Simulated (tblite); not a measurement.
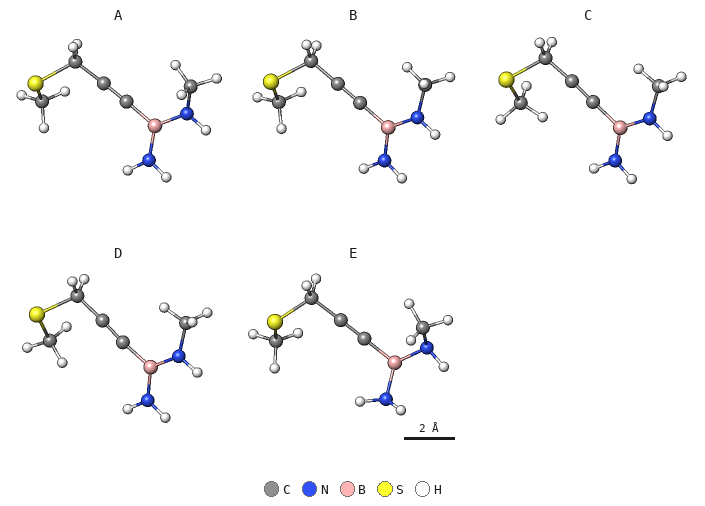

5 geometries from one relaxation of C$_{5}$H$_{11}$BN$_{2}$S, in shuffled order. A ball-and-stick model, seen at a tilt.

Level of theory: GFN2-xTB geometry optimisation, gas phase (tblite). 

Put them in the order of the run, from the start to the converged end.

E, A, B, D, C. They are steps 0, 19, 50, 88, 146, at +150.2 kJ/mol, +32.8 kJ/mol, +7.25 kJ/mol, +2.86 kJ/mol relative to the last. An H atom moves most after the best rigid fit: 1.45 Å. Largest moves by element: H 1.45 Å, N 0.83 Å, B 0.60 Å, C 0.43 Å, S 0.23 Å. Among the contacts that change: B–N 1.524 → 1.408 Å, H–N 1.072 → 1.003 Å, C–S 1.795 → 1.842 Å, C–C 1.478 → 1.440 Å. Among the angles between lasting bonds that change: C–S–C 113.0° → 98.6°, C–N–B 113.7° → 127.4°, B–N–H 109.7° → 123.2°. Groups turn about C–S by about 65°. Over 146 geometry steps the energy falls by 150.2 kJ/mol.

Cost: the GFN2-xTB geometry optimisation behind this (20 atoms in its input) took 0.98 s (wall time) on one thread of Arm Neoverse V2, with a peak memory of 0.18 GiB. The host was shared with other jobs.
